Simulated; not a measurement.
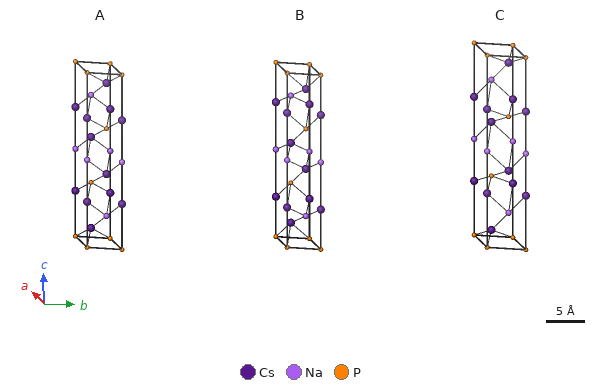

3 geometries from one relaxation of crystalline Cs$_{2}$NaP (built on the Ca2NCl-166 type type), in shuffled order. A ball-and-stick model of the conventional cell (3 times the calculation's cell), seen from a free direction. Lengths and directions refer to the drawn axes.

Level of theory: DFT, PBEsol, plane waves, PAW. (plane-wave cutoff 420 eV; k-point mesh 6 × 6 × 6; occupations fermi dirac; smearing width 0.03 eV; no spin polarisation; cell and atoms relaxed; force threshold 0.01 eV/Å; at most 120 steps)

Q: Put them in the order of the run, from the start to the converged end.

A: B, A, C. They are steps 0, 4, 11, at +730 meV per atom, +98.4 meV per atom relative to the last. The largest moves relative to the cell, 1.44 Å, are those of Cs atoms. P and Na stay in place. The drawn cell changes as follows: a = b 4.628 → 5.320 Å (+15.0 %), c 24.958 → 27.515 Å (+10.2 %); the volume changes by +45.7 %. Among the contacts that change: Cs–Na 3.090 → 4.399 Å, Cs–P 3.733 → 3.391 Å. Bond angles that change, for instance: Cs–P–Cs 103.4° → 76.7°, Cs–P–Cs 76.6° → 103.3°, P–Cs–P 76.6° → 103.3°. The space group stays R-3m (No. 166). The energy falls by 730 meV per atom in 9 accepted moves (11 points after the start). The largest force component goes from 2.4 to 0.00073 eV/Å. The pressure goes from 2.23 to 0.00 GPa. The SCF was repeated twice at an unchanged geometry on a basis and grid sized afresh for the cell, which shifted the energy by 5.8 meV per atom at most. The run took 2.1 min on 2 threads of AMD EPYC (Zen 3) (shared host), peak memory 0.56 GiB.
